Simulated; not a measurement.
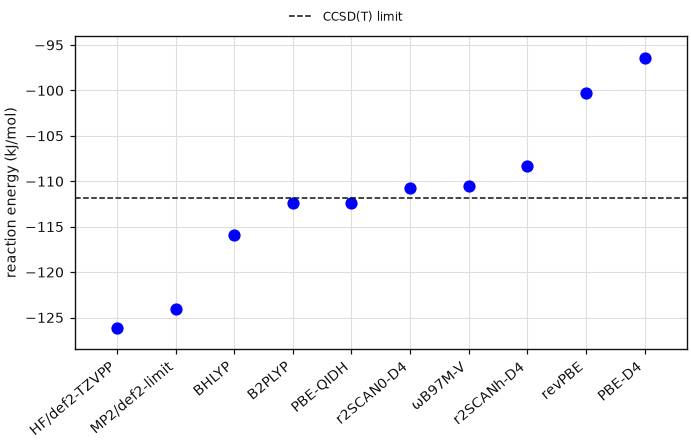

Electronic reaction energy of BSiH₃OBrF (OB(F)[SiH2]Br) + HBr (Br) → SiH₂Br₂ (Br[SiH2]Br) + BH₂OF (OBF) (SMILES in brackets) at several levels (functionals in def2-TZVPP unless a basis is named), isolated molecules at PBE0-D4 triple-zeta geometries, minima by their frequencies, no zero-point or thermal terms. The line is frozen-core CCSD(T) at the basis limit (MP2 extrapolated from triple and quadruple zeta, plus CCSD(T) less MP2 in a smaller set). B2PLYP and PBE-QIDH hold a correlation term that converges slowly with the basis, so part of the distance to the limit is basis error. No dispersion term is added to BHLYP, B2PLYP, PBE-QIDH and revPBE. The limit lies 5.8 kJ/mol from CCSD(T)/def2-TZVPP, so the line itself is uncertain by a part of that.

Question: Which level comes closest to the line (CCSD(T) limit), and which misses most?

Answer: Closest PBE-QIDH (−112.4 kJ/mol) and B2PLYP (−112.4 kJ/mol), against −111.9 kJ/mol; farthest PBE-D4 (−96.4 kJ/mol).

Question: Give the values.

Answer:
```tsv
level	kJ/mol	less CCSD(T) limit
HF/def2-TZVPP	−126.1	−14.2
MP2/def2-limit	−124.0	−12.1
BHLYP	−115.9	−4.0
B2PLYP	−112.4	−0.6
PBE-QIDH	−112.4	−0.5
r2SCAN0-D4	−110.7	1.1
ωB97M-V	−110.5	1.4
r2SCANh-D4	−108.3	3.6
revPBE	−100.3	11.6
PBE-D4	−96.4	15.5
CCSD(T) limit	−111.9	0.0
```

Known limits of this run: no scalar relativity up to krypton; outer-core shells are correlated without core-valence functions, which makes the correlated values less sure; one conformer of each flexible molecule.
